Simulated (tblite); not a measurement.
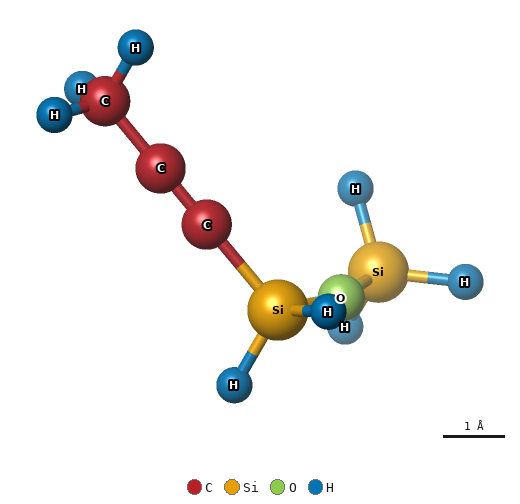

*The input geometry (ball-and-stick view, seen at a tilt).*

# Run report: C3H8OSi2, molecular dynamics (part 1 of 2)

- system: C3H8OSi2, SMILES CC#C[SiH2]O[SiH3]
- method: GFN2-xTB Langevin dynamics, gas phase (tblite 0.8.0)

Input file:
```
{"job": {"kind": "md", "xc": "GFN2-xTB", "basis": "xTB", "temperature": 300, "steps": 2000, "every": 50}, "charge": 0, "multiplicity": 1}
C     -3.094190     0.082583     0.956720
C     -1.914543     0.405685     0.184709
C     -0.932538     0.676491    -0.460046
Si     0.578676     1.079968    -1.442324
O      1.876744     0.377436    -0.761892
Si     2.885306    -0.220968     0.346981
H     -3.372390    -0.958494     0.793202
H     -2.900337     0.233066     2.018730
H     -3.923645     0.722059     0.654793
H      0.819144     2.524413    -1.422242
H      0.505219     0.495991    -2.781930
H      3.865895    -0.984826    -0.421561
H      2.114198    -1.062147     1.261004
H      3.491783     0.908295     1.051691
```

The first line tells a small driver script what to run in tblite; the rest is the geometry in Å.

Launch command:
```bash
OMP_NUM_THREADS=1 python <driver script> task.json out
```

Output:
```
t/fs     T/K      E/eV
    0.0   232.4   -491.86830
   25.0   134.3   -491.60875
   50.0   196.2   -491.57606
   75.0   261.8   -491.44999
  100.0   361.7   -491.51201
  125.0   349.3   -491.42743
  150.0   221.9   -491.36299
  175.0   314.2   -491.37264
  200.0   373.4   -491.52279
  225.0   355.7   -491.45485
  250.0   356.3   -491.28805
  275.0   329.1   -491.23305
  300.0   309.8   -491.35077
  325.0   329.6   -491.32775
  350.0   304.8   -491.09437
  375.0   432.8   -491.14170
  400.0   439.5   -491.00813
  425.0   503.7   -491.23040
  450.0   674.0   -491.19818
  475.0   399.9   -490.87853
  500.0   330.0   -490.89125
  525.0   388.3   -491.12097
  550.0   465.9   -491.34301
  575.0   579.1   -491.12815
  600.0   446.8   -491.32173
  625.0   385.1   -491.35579
  650.0   522.3   -491.23966
  675.0   414.4   -490.85181
  700.0   586.5   -491.12684
  725.0   272.5   -490.79883
  750.0   436.1   -491.17708
  775.0   370.0   -491.04643
  800.0   504.9   -491.24012
  825.0   355.0   -491.01885
  850.0   406.6   -491.13771
  875.0   514.3   -491.20266
  900.0   496.3   -491.03965
  925.0   351.3   -490.96450
  950.0   365.6   -491.29135
  975.0   407.0   -491.44361
 1000.0   353.6   -491.34425
```

Trajectory as extended XYZ (Å, eV, eV/Å), 33 of the 41 frames kept, from step=0 to step=40:
```
14
Properties=species:S:1:pos:R:3:forces:R:3 step=0 time_fs=0.0 energy=-491.86830 temperature=232.4
C    -3.0942    0.0826    0.9567    0.0014  -0.0012  -0.0043
C    -1.9145    0.4057    0.1847    0.0078   0.0027   0.0028
C    -0.9325    0.6765   -0.4600   -0.0018  -0.0009  -0.0004
Si    0.5787    1.0800   -1.4423   -0.0023  -0.0040   0.0010
O     1.8767    0.3774   -0.7619   -0.0045   0.0042   0.0025
Si    2.8853   -0.2210    0.3470    0.0028  -0.0065  -0.0055
H    -3.3724   -0.9585    0.7932   -0.0023  -0.0021  -0.0022
H    -2.9003    0.2331    2.0187    0.0083   0.0038  -0.0036
H    -3.9236    0.7221    0.6548   -0.0004   0.0005  -0.0016
H     0.8191    2.5244   -1.4222   -0.0013   0.0015   0.0020
H     0.5052    0.4960   -2.7819   -0.0064  -0.0010   0.0036
H     3.8659   -0.9848   -0.4216   -0.0026   0.0025   0.0061
H     2.1142   -1.0621    1.2610    0.0015  -0.0021  -0.0009
H     3.4918    0.9083    1.0517   -0.0002   0.0026   0.0005
14
Properties=species:S:1:pos:R:3:forces:R:3 step=1 time_fs=25.0 energy=-491.60875 temperature=134.3
C    -3.1629    0.0921    0.8499    0.1631  -1.6663   1.0988
C    -1.9298    0.3756    0.1549   -1.2742  -0.1982   0.0593
C    -0.9584    0.8245   -0.3804    1.2210   0.1637  -0.6130
Si    0.5735    1.0659   -1.3942    0.2529   0.3237   0.0977
O     1.8873    0.3077   -0.7865   -0.1039   0.1196   0.4955
Si    2.9251   -0.2110    0.3483    0.6006  -0.4752  -0.9050
H    -3.4395   -1.0258    0.8592    0.5707   1.4257  -0.2613
H    -2.9043    0.3335    1.9037   -0.7380   0.0631  -0.3953
H    -4.0305    0.6246    0.4695    0.2425   0.2030   0.0953
H     0.9034    2.5087   -1.5744   -0.1126  -0.4305   0.1720
H     0.4392    0.3279   -2.6281   -0.1428  -0.0946  -0.4081
H     3.9064   -1.0024   -0.4773   -0.3578   0.4145   0.3516
H     2.3287   -1.1417    1.2892   -0.2794   0.0458   0.1411
H     3.5509    0.9363    0.9871   -0.0422   0.1057   0.0714
14
Properties=species:S:1:pos:R:3:forces:R:3 step=2 time_fs=50.0 energy=-491.57606 temperature=196.2
C    -3.2226    0.1346    0.8067   -0.1155  -1.1925   0.1052
C    -1.9911    0.5089    0.1507    0.5841   0.0581   0.0156
C    -0.9344    0.8157   -0.3578    0.0526  -0.3143  -0.3804
Si    0.6124    1.0380   -1.4128   -0.0171  -0.4346   0.8401
O     1.9056    0.2119   -0.7892   -0.6196   0.3671  -0.7028
Si    2.9328   -0.2128    0.3765   -0.1256   0.2687   0.2289
H    -3.3414   -0.9625    0.8148    0.5174  -0.0294  -0.0409
H    -3.2610    0.3934    1.8772   -0.1696   0.5362  -0.6772
H    -4.0597    0.4096    0.1727   -0.2174   0.7936   0.4061
H     1.0369    2.4035   -1.2155    0.0239   0.4752  -0.1601
H     0.4211    0.5635   -2.7913    0.0782  -0.0157   0.2528
H     4.1259   -0.7707   -0.2508   -0.0957  -0.1481  -0.1025
H     2.0475   -1.0889    1.1308    0.2590  -0.2076   0.2800
H     3.3726    0.9720    1.1428   -0.1545  -0.1566  -0.0649
14
Properties=species:S:1:pos:R:3:forces:R:3 step=4 time_fs=100.0 energy=-491.51201 temperature=361.7
C    -3.1813    0.3071    0.7377    1.1182   0.1862  -2.8554
C    -1.8818    0.6356    0.0757   -3.6762  -1.0910   1.8836
C    -0.8691    0.8010   -0.5043    2.7410   0.4687  -1.6276
Si    0.7000    1.0461   -1.4640    0.7779   0.8721   0.3023
O     1.9270    0.1981   -0.7818    0.1530  -0.2723   0.2841
Si    2.7500   -0.3547    0.5512   -0.3486   0.3713  -1.3748
H    -3.2418   -0.7325    0.9537    0.1046  -0.8010   0.1794
H    -3.2571    0.8744    1.5914   -0.3368   1.2029   1.9067
H    -3.9815    0.5587    0.0217    0.2060  -0.0153   0.3177
H     1.1801    2.5035   -1.3632   -0.4214  -0.8315  -0.0548
H     0.5919    0.6350   -2.8702    0.0079  -0.1260   0.2211
H     4.1960   -0.1320    0.3742   -0.2188  -0.1144  -0.1388
H     2.3637   -1.7576    0.6168    0.0561  -0.0226   0.1477
H     2.2620    0.5682    1.5262   -0.1630   0.1729   0.8088
14
Properties=species:S:1:pos:R:3:forces:R:3 step=5 time_fs=125.0 energy=-491.42743 temperature=349.3
C    -3.1727    0.4007    0.6653   -0.0265  -0.0342   0.6257
C    -1.8967    0.5435    0.0030    1.0277   0.4723  -0.9278
C    -0.8759    0.8346   -0.5958   -0.5023  -0.3990   0.1932
Si    0.7835    1.0803   -1.4630   -1.6635  -1.1970  -0.2143
O     1.8767    0.1845   -0.7316    1.5639  -1.3551   1.9611
Si    2.6947   -0.3818    0.5952   -0.5365   0.0377  -0.1251
H    -3.4034   -0.6722    0.8801    0.1810   0.9666  -0.0118
H    -3.1342    1.0331    1.5756   -0.0408  -0.7005  -0.0961
H    -3.9650    0.8473    0.0695   -0.0774  -0.2250  -0.3000
H     1.1778    2.3755   -1.0851    0.2728   1.4241  -0.1558
H     0.8622    0.3534   -2.7512   -0.2438   0.6033   0.0564
H     3.9679    0.3640    0.5393   -0.2945  -0.1989   0.0701
H     2.7846   -1.8473    0.4759    0.1182   0.2185  -0.3385
H     1.9910   -0.2865    1.9318    0.2218   0.3870  -0.7368
14
Properties=species:S:1:pos:R:3:forces:R:3 step=6 time_fs=150.0 energy=-491.36299 temperature=221.9
C    -3.1495    0.5022    0.5930   -1.0334   1.1293   2.3966
C    -1.9065    0.6215   -0.0620    1.7778   0.5205  -1.7489
C    -0.8857    0.7754   -0.7083   -0.6195  -0.0957   0.6657
Si    0.7961    1.0529   -1.4489   -1.0559   0.9462  -1.0190
O     1.8214    0.1813   -0.5893    0.7289  -0.4026   0.5000
Si    2.7106   -0.4436    0.6417    0.1224   0.2477  -0.9678
H    -3.3595   -0.5692    0.7580   -0.2293   0.6446   0.1424
H    -3.0086    1.0909    1.6125   -0.3747  -1.4033  -1.4250
H    -4.0092    1.0481    0.1316    0.7564  -0.6945  -0.0887
H     1.0498    2.5246   -1.5887    0.1451  -0.3894   0.6044
H     0.7762    0.7273   -2.8978    0.1393  -0.5016   0.3461
H     3.6745    0.6063    0.9877    0.0454  -0.0567   0.0476
H     3.4338   -1.5675   -0.0516   -0.4820   0.3772   0.5457
H     1.7606   -0.5864    1.7400    0.0794  -0.3217   0.0008
14
Properties=species:S:1:pos:R:3:forces:R:3 step=8 time_fs=200.0 energy=-491.52279 temperature=373.4
C    -3.1626    0.6685    0.5589    0.3682  -0.7292  -1.9193
C    -1.9314    0.8593   -0.1987   -0.3551  -0.4385   0.7273
C    -0.9113    0.9414   -0.8252    0.8229  -0.0751  -0.1072
Si    0.8435    1.0029   -1.4061   -0.4897   0.4286  -2.0268
O     1.8229    0.2411   -0.4015   -0.1598   0.1357   0.2380
Si    2.6699   -0.6269    0.6276    0.6689  -1.2833   0.4123
H    -3.4292   -0.4094    0.5173    0.0262   0.7033   0.1700
H    -3.0446    1.0173    1.5431    0.0600   0.2992   1.1715
H    -3.8754    1.2634    0.0089   -0.7211   0.0426   0.1635
H     1.1822    2.4411   -1.6036    0.0988  -0.4156   0.2962
H     1.0615    0.2810   -2.7559   -0.2541   0.4000   0.9310
H     3.2024    0.2156    1.6751   -0.2621   0.2844   0.4017
H     3.8816   -0.9754   -0.1247   -0.1030  -0.2322  -0.1142
H     1.9329   -1.8646    1.1196    0.2999   0.8802  -0.3440
14
Properties=species:S:1:pos:R:3:forces:R:3 step=9 time_fs=225.0 energy=-491.45485 temperature=355.7
C    -3.2011    0.8300    0.5525    0.0906   0.1318  -0.6623
C    -1.9439    0.9415   -0.1976    0.3815  -0.0353  -0.4231
C    -0.9092    1.0732   -0.8264   -1.2339  -0.2184   1.0270
Si    0.8231    0.9930   -1.4274    0.1472  -0.6910   0.0891
O     1.7646    0.1561   -0.4054    1.0669  -1.1555   0.9471
Si    2.7613   -0.7416    0.6380   -1.5069   1.5662  -0.6923
H    -3.5667   -0.2206    0.5628    0.2418   0.6900  -0.1079
H    -2.9423    1.1213    1.5798   -0.5096   0.0863  -0.2559
H    -3.9804    1.4948    0.0715    0.7929  -0.6712   0.7677
H     1.5386    2.2184   -1.3897    0.2126   1.0042  -0.1938
H     0.7494    0.3084   -2.7128    0.1324  -0.0995  -0.1520
H     2.4974   -0.0409    1.9415    0.4403  -0.2376  -0.4792
H     4.1439   -0.6153    0.0783   -0.6708  -0.2209   0.3020
H     2.0019   -1.9904    0.7419    0.4151  -0.1491  -0.1663
14
Properties=species:S:1:pos:R:3:forces:R:3 step=10 time_fs=250.0 energy=-491.28805 temperature=356.3
C    -3.2216    0.9583    0.4809    0.2063  -0.5488   1.9371
C    -1.9356    0.9576   -0.1592   -1.0138   0.1233  -0.1438
C    -0.8606    1.0520   -0.6745    0.7536  -0.3363  -0.4262
Si    0.8451    0.9710   -1.3536   -0.6363   1.9473  -0.2545
O     1.7450    0.0299   -0.4568    0.0936  -0.4037   0.7821
Si    2.7157   -0.7152    0.5544   -0.2816  -0.0595   1.1002
H    -3.7681    0.0157    0.3376    0.0091   0.3914  -0.5230
H    -2.9213    0.8657    1.5854   -0.7781   0.6957  -1.0183
H    -3.8426    1.8490    0.2602    0.4814  -0.6381   0.2444
H     1.1877    2.4508   -1.2989    0.1881  -0.7340  -0.0609
H     1.1279    0.2904   -2.5666   -0.1943  -0.1595  -1.0628
H     2.3556   -0.5106    1.9679   -0.1148  -0.0700  -0.3161
H     3.9567   -0.1719    0.2228    1.6462   0.9522  -0.1105
H     2.8930   -2.0466    0.1023   -0.3593  -1.1601  -0.1477
14
Properties=species:S:1:pos:R:3:forces:R:3 step=11 time_fs=275.0 energy=-491.23305 temperature=329.1
C    -3.2775    1.1565    0.4599    0.3814  -3.1627  -0.6432
C    -1.9773    0.9689   -0.1612   -1.0750  -0.2595   0.7505
C    -0.8614    0.8750   -0.5686    2.0939   0.1828  -1.0501
Si    0.8390    1.0315   -1.3520   -0.0239  -0.0213   0.2320
O     1.7334   -0.0581   -0.4833    0.2439   0.0709  -0.5537
Si    2.7848   -0.7752    0.5400   -0.3238   0.2216  -0.0090
H    -4.0326    0.5586   -0.0963    0.2790   0.5026   0.1054
H    -3.2768    0.7181    1.4647    0.0385   0.7652  -0.0380
H    -3.3946    2.1638    0.3041   -1.0457   2.2668   0.4942
H     1.6660    2.2458   -1.1254   -0.4088  -0.0975   0.0305
H     0.6463    0.9891   -2.8716    0.2270  -0.4293   0.8864
H     1.9533   -0.8829    1.7191   -0.1143  -0.0618   0.4353
H     3.9783    0.0511    0.9172   -0.4248  -0.3162  -0.4801
H     3.0345   -2.1412    0.0497    0.1526   0.3385  -0.1600
14
Properties=species:S:1:pos:R:3:forces:R:3 step=12 time_fs=300.0 energy=-491.35077 temperature=309.8
C    -3.2853    1.2642    0.3748    0.7695  -0.7656  -0.8031
C    -1.9388    1.0405   -0.1306    0.5803  -0.4856  -0.2540
C    -0.8586    0.8617   -0.6567   -1.2495   0.5512   0.9505
Si    0.8661    1.0313   -1.2459    0.0097  -0.1999   0.9542
O     1.7482   -0.1250   -0.5130   -0.3880   0.7458  -0.0106
Si    2.7454   -0.8095    0.5213    0.5716  -0.6652  -0.0675
H    -3.9867    0.9756   -0.3766   -0.5596  -0.2211  -0.7789
H    -3.5503    0.6809    1.2365    0.2827   0.1268   0.6507
H    -3.3252    2.3148    0.4594   -0.4611   1.1495   0.7491
H     1.3572    2.3728   -0.9059    0.0721  -0.1763  -0.2348
H     0.7582    0.3189   -2.4532    0.1848  -0.0836  -1.6055
H     2.0635   -1.1525    1.7903    0.1794   0.1005  -0.3285
H     3.8618    0.1433    0.7117   -0.1526  -0.2597   0.0986
H     3.0749   -1.9542   -0.3838    0.1608   0.1831   0.6797
14
Properties=species:S:1:pos:R:3:forces:R:3 step=14 time_fs=350.0 energy=-491.09437 temperature=304.8
C    -3.4225    1.4199    0.2537    1.9439  -0.3578   1.6417
C    -2.0072    1.2546   -0.2247   -0.8757   0.1946   0.1830
C    -0.8670    1.0728   -0.5925   -0.5574   0.1736   0.2676
Si    0.8790    1.0201   -1.2613   -0.2699  -1.8075   1.5698
O     1.8193   -0.1441   -0.4603   -0.1255   0.9742   0.2681
Si    2.8112   -1.0094    0.5688   -1.5541   0.1559  -1.0817
H    -4.0999    1.6102   -0.5511   -0.1781   0.4939  -0.2776
H    -3.7002    0.4380    0.6973    0.0487   0.5998  -0.1185
H    -3.4272    2.2044    1.1118   -0.1902  -1.1277  -1.6326
H     1.2847    2.3505   -0.8822    0.5734   0.2939  -0.2425
H     0.6212    0.3201   -2.4993    0.3860   0.1759  -0.5045
H     1.9805   -1.8923    1.4387    0.1887   0.6078   0.1266
H     3.7181   -0.0799    1.2734   -0.1904  -0.3430  -0.2623
H     3.1140   -1.9776   -0.4824    0.8006  -0.0335   0.0630
14
Properties=species:S:1:pos:R:3:forces:R:3 step=15 time_fs=375.0 energy=-491.14170 temperature=432.8
C    -3.3687    1.3499    0.1877   -0.6126  -0.4356  -0.2726
C    -2.0312    1.3014   -0.3316    0.2657  -0.4081   0.4979
C    -0.8581    1.1826   -0.5646    1.9348  -0.2159  -0.6344
Si    0.9302    0.9280   -1.1997   -1.2587   0.9013  -1.6806
O     1.8504   -0.0236   -0.3348   -0.7427   0.2816  -0.5613
Si    2.6868   -1.0216    0.5268    1.8814  -0.7363   1.3230
H    -3.9854    1.7351   -0.6532   -0.0163   0.2074   0.9845
H    -3.7524    0.3243    0.4134    0.3997   0.6488  -0.1191
H    -3.3493    1.9251    1.1342   -0.4349  -0.0387  -0.7672
H     1.8372    2.0617   -1.4981   -0.4446   0.1369   0.4369
H     0.9153    0.2387   -2.5315   -0.3698   0.0385   0.3684
H     1.6536   -1.5402    1.4566    0.4683  -0.3347  -0.3420
H     3.5177   -0.0153    1.2155    0.1014  -0.2476   0.3267
H     3.7620   -1.7789   -0.2816   -1.1715   0.2023   0.4397
14
Properties=species:S:1:pos:R:3:forces:R:3 step=16 time_fs=400.0 energy=-491.00813 temperature=439.5
C    -3.2741    1.3112    0.0988   -1.0570   0.7780  -3.0480
C    -1.9248    1.3223   -0.2354    1.7002  -0.4738  -0.4759
C    -0.7969    1.3120   -0.6290    1.6930  -0.4959  -0.5178
Si    0.8998    0.9253   -1.3115   -0.1906   0.2866   1.0461
O     1.8122    0.0725   -0.2232    0.2543  -0.0273   0.2701
Si    2.6505   -1.0718    0.6109   -1.0880  -0.0397  -0.7390
H    -3.6940    1.9618   -0.7260   -0.4291   0.0016   1.6391
H    -3.6710    0.3591   -0.0941   -0.6225  -1.5809  -0.2244
H    -3.3167    1.4824    1.1005   -1.0417   1.3020   2.5018
H     1.4289    2.3262   -1.3927    0.2398  -0.6935  -0.2198
H     0.7317   -0.0555   -2.3830    0.1085   0.2718  -0.1853
H     1.7504   -2.1205    1.0871   -0.3917   0.1033   0.2124
H     3.3538   -0.5824    1.7711    0.2233   0.4292  -0.0177
H     3.3299   -1.8328   -0.4164    0.6015   0.1386  -0.2415
14
Properties=species:S:1:pos:R:3:forces:R:3 step=18 time_fs=450.0 energy=-491.19818 temperature=674.0
C    -3.2916    1.3042    0.0657    3.8606  -2.6408  -0.1418
C    -1.7923    1.3314   -0.2970   -2.4621   0.0354   0.4494
C    -0.6437    1.2835   -0.6515   -0.9465  -0.0407   0.3445
Si    1.0112    0.9250   -1.2766    0.7288   1.1491  -1.3877
O     1.8720    0.1331   -0.2010    0.1960   0.3500  -0.1183
Si    2.4020   -1.1044    0.6209    0.4662  -1.4498  -0.5705
H    -3.7604    2.1066   -0.3581   -1.0371   2.3914  -0.1159
H    -3.6584    0.4684   -0.5531   -0.0058  -0.2201   0.6775
H    -3.3076    1.0926    1.1529   -0.5700   0.4381  -0.8478
H     1.8490    2.1279   -1.2760   -0.1051   0.2202  -0.2081
H     0.8954    0.3710   -2.6545    0.0750  -0.1581   0.4916
H     1.1791   -1.7274    1.0030   -0.6159  -0.7014   0.3254
H     3.1145   -0.6630    1.7572    0.6203   0.4581   0.7642
H     3.2240   -1.9068   -0.3264   -0.2041   0.1687   0.3374
14
Properties=species:S:1:pos:R:3:forces:R:3 step=19 time_fs=475.0 energy=-490.87853 temperature=399.9
C    -3.2577    1.2659    0.1189    3.0925  -0.4412  -1.0684
C    -1.8224    1.3168   -0.4607   -3.1612  -0.7771   1.3038
C    -0.6477    1.2250   -0.6577   -0.4060  -0.2282  -0.1289
Si    1.0261    1.0605   -1.3022    1.4253  -1.2252   1.0243
O     1.9353    0.1426   -0.2030   -0.6050   0.0439  -0.4245
Si    2.3533   -1.1929    0.6508    0.5405   1.5855   0.2450
H    -3.5482    2.2800   -0.1033   -0.9505   0.0105   0.2542
H    -3.8373    0.4548   -0.4414    0.7342   1.2655   1.1894
H    -3.0193    1.1149    1.2090   -1.0058  -0.0966  -1.1266
H     1.3738    2.4648   -1.0754    0.7155  -0.0845  -0.4403
H     0.9994    0.0715   -2.3904    0.0992   0.5532  -0.2598
H     1.3731   -1.9549    1.3762   -0.6883  -0.0073   0.1940
H     3.2158   -0.4777    1.6450   -0.1489  -0.4965  -0.3643
H     2.9419   -2.1787   -0.2211    0.3584  -0.1022  -0.3979
14
Properties=species:S:1:pos:R:3:forces:R:3 step=20 time_fs=500.0 energy=-490.89125 temperature=330.0
C    -3.2535    1.2527    0.1126    0.9167   1.3862  -2.3881
C    -1.8723    1.2641   -0.3908    2.2675  -0.5791  -0.1917
C    -0.6960    1.1044   -0.7162   -1.0439   0.7093   0.2939
Si    1.1469    1.1142   -1.2089   -0.4967   1.5138  -0.7165
O     1.8233    0.1006   -0.1860    0.0214   0.9466  -0.4490
Si    2.3056   -1.1731    0.5862    0.7115  -1.5262   1.3168
H    -3.6502    2.2773   -0.2639   -0.0111  -1.7688   0.6609
H    -3.6941    0.3767   -0.4237   -0.2816   0.8768   0.9756
H    -3.1856    1.2579    1.1810   -0.5096  -0.3660   0.3766
H     2.2291    2.2131   -1.2747   -0.8849  -0.2363   0.6453
H     1.2354    0.8608   -2.6399   -0.3367  -0.6603  -0.2335
H     0.9359   -1.5977    1.1307    1.1757  -0.1274  -0.1170
H     3.4440   -0.7698    1.5543   -1.0419  -0.1934  -0.4722
H     3.0379   -2.0072   -0.4121   -0.4862   0.0248   0.2990
```

Time and hardware: the tblite run behind this (14 atoms in its input) took 42 s of wall time on one thread (processor not recorded).
